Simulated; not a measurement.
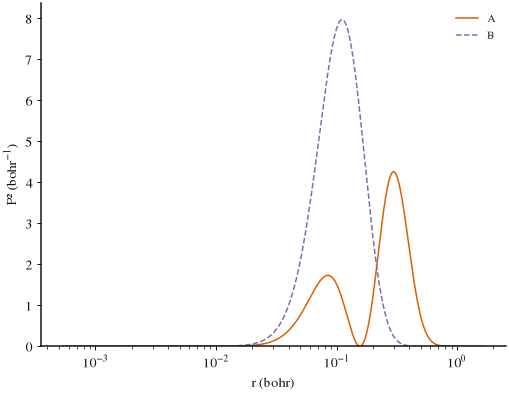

Am⁴⁸⁺ (Z = 95, 47 electrons) in the configuration [Kr] 4d10 5s1. Level of theory: Dirac Kohn-Sham, PBEsol, spin-unpolarised, spherical densities, finite nucleus. Computed with the in-house radial solver.

```
Z 95
configuration [Kr] 4d10 5s1 5p0 6s0
relativity Dirac
functional pbe_sol,pbe_sol
spin unpolarised
j_filling average
nucleus finite rms 5.9048 fm
c 137.035999084
```

The plot shows the radial probability densities P² (large components) of 4d5/2 and 3d5/2.

Which curve belongs to which orbital?

A is 4d5/2; B is 3d5/2. 3d5/2: outer maximum at 0.111 bohr, ⟨r⟩ = 0.134 bohr, 0 nodes, eigenvalue −6087 eV; 4d5/2: outer maximum at 0.297 bohr, ⟨r⟩ = 0.307 bohr, 1 node, eigenvalue −2784 eV.

The run behind this took 0.1 s of wall time on one thread (processor not recorded).
